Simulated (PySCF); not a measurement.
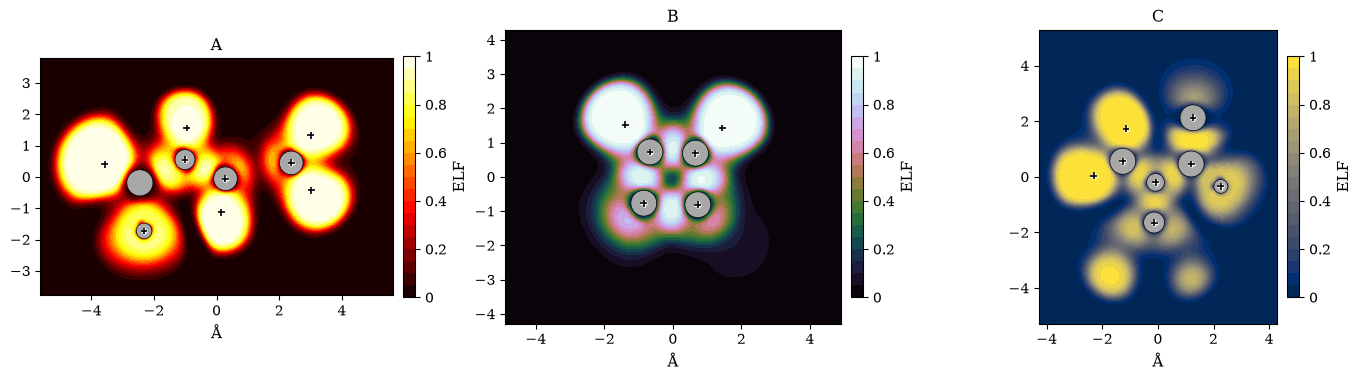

The ELF of 3 systems, each on a plane through atoms (crosses mark nuclei in the plane; grey discs cover the cores).

These are results of PBE0/pcSseg-1, SCF density, gas phase, non-relativistic in PySCF 2.14.0, not measurements.

System 1: C6H11FN2Si, the plane of atoms C7, N8 and H19. Geometry: GFN2-xTB.

```xyz
21

N    -1.9600   -0.9801   -2.8323
C    -2.0220   -0.3660   -1.8706
C    -2.1069    0.3824   -0.6423
C    -1.1083   -0.1487    0.3837
C    -1.0428    0.5741    1.7409
C     0.4907    0.5499    1.6638
C     0.3841    0.1812    0.1647
N     1.2075   -0.8662   -0.3556
Si    2.6876   -0.6351   -1.1872
F     2.4505    0.6807   -2.0785
H    -3.1264    0.2917   -0.2538
H    -1.9080    1.4362   -0.8568
H    -1.2502   -1.2256    0.5080
H    -1.4937    0.0541    2.5833
H    -1.4452    1.5840    1.6909
H     0.9281   -0.2584    2.2473
H     1.0069    1.4776    1.8971
H     0.5170    1.0551   -0.4743
H     1.0555   -1.7438    0.1168
H     2.8865   -1.7632   -2.0758
H     3.8401   -0.2630   -0.3698
```

System 2: C6H6AlCl, the plane of atoms C4, C3 and C6. Geometry: GFN2-xTB.

```yaml
atoms:
  - { symbol: C, position_ang: [-3.0452, 0.4406, 0.1353] }
  - { symbol: C, position_ang: [-1.8871, 0.1859, -0.0348] }
  - { symbol: C, position_ang: [-0.4954, -0.1293, -0.1992] }
  - { symbol: C, position_ang: [-0.0716, -1.5234, 0.1810] }
  - { symbol: C, position_ang: [0.6923, -1.1197, 1.1926] }
  - { symbol: C, position_ang: [0.4486, 0.3513, 0.9715] }
  - { symbol: Al, position_ang: [2.0505, 1.1445, 0.0746] }
  - { symbol: Cl, position_ang: [3.2014, 2.7208, 0.5995] }
  - { symbol: H, position_ang: [-4.0617, 0.6615, 0.2688] }
  - { symbol: H, position_ang: [-0.1536, 0.1769, -1.2004] }
  - { symbol: H, position_ang: [-0.3224, -2.4737, -0.2542] }
  - { symbol: H, position_ang: [1.2932, -1.6378, 1.9216] }
  - { symbol: H, position_ang: [-0.0828, 0.8473, 1.7924] }
  - { symbol: H, position_ang: [2.4330, 0.3545, -1.1909] }
```

System 3: C3H9B3FN (SMILES BB(F)N(B)C1CC1), the plane of atoms B1, B2 and N4. Geometry: GFN2-xTB.

```yaml
atoms:
  - { symbol: B, position_ang: [2.6563, 1.2203, -0.1777] }
  - { symbol: B, position_ang: [1.1112, 1.0060, 0.3992] }
  - { symbol: F, position_ang: [0.4366, 1.9139, 1.1173] }
  - { symbol: N, position_ang: [0.4190, -0.2298, 0.1432] }
  - { symbol: B, position_ang: [1.0774, -1.2755, -0.5226] }
  - { symbol: C, position_ang: [-0.9314, -0.4000, 0.6318] }
  - { symbol: C, position_ang: [-2.0132, -0.8652, -0.2942] }
  - { symbol: C, position_ang: [-2.0067, 0.5505, 0.2005] }
  - { symbol: H, position_ang: [2.8722, 1.6612, -1.2409] }
  - { symbol: H, position_ang: [3.6012, 0.9573, 0.4619] }
  - { symbol: H, position_ang: [0.5472, -2.3048, -0.6870] }
  - { symbol: H, position_ang: [2.1725, -1.0672, -0.8909] }
  - { symbol: H, position_ang: [-0.9645, -0.7532, 1.6582] }
  - { symbol: H, position_ang: [-1.7469, -1.0374, -1.3257] }
  - { symbol: H, position_ang: [-2.7586, -1.5465, 0.0867] }
  - { symbol: H, position_ang: [-1.7362, 1.3274, -0.4981] }
  - { symbol: H, position_ang: [-2.7432, 0.8551, 0.9281] }
```

Which map belongs to which system?

Answer. Panel A is system 1, C6H11FN2Si: the plane holds C, N, F and H. Panel B is system 2, C6H6AlCl: the plane holds C and H. Panel C is system 3, C3H9B3FN: the plane holds B, F, N, C and H. B–F (1.34 Å): the ELF peaks at about 0.85 between the atoms: a polar covalent bond.

Run times: 3 timed runs behind this (PBE0/pcSseg-1 NMR shielding; inputs of 14 to 21 atoms) needed 62 s to 2 min of wall time each, on one thread of Arm Neoverse N1. The hosts were shared with other jobs.
